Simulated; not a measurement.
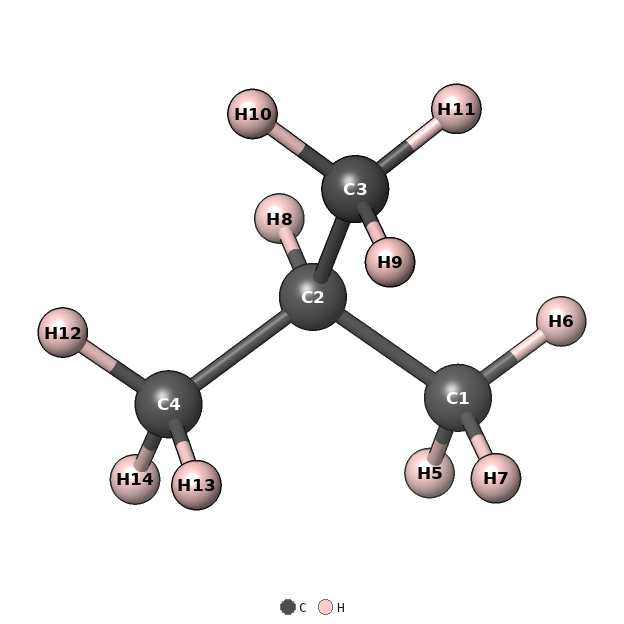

Atoms carry their numbers in the input. Computed geometry: PBE0-D4/def2-TZVP optimisation. No frequency run is at hand to confirm it as a minimum.

What is the geometry at C2?

Answer. C2 has 4 neighbours (C1 at 1.52, C3 at 1.52, C4 at 1.52, H8 at 1.10 Å); the arrangement is tetrahedral.

How are the neighbours of atom 1 arranged?

Answer. C1 has 4 neighbours (C2 at 1.52, H5 at 1.09, H6 at 1.09, H7 at 1.09 Å); the arrangement is tetrahedral.

The PBE0-D4/def2-TZVP relaxation behind this took 6 s of wall time on one NVIDIA H100 GPU, with 4 threads (processor not recorded). Shared GPU; development build.
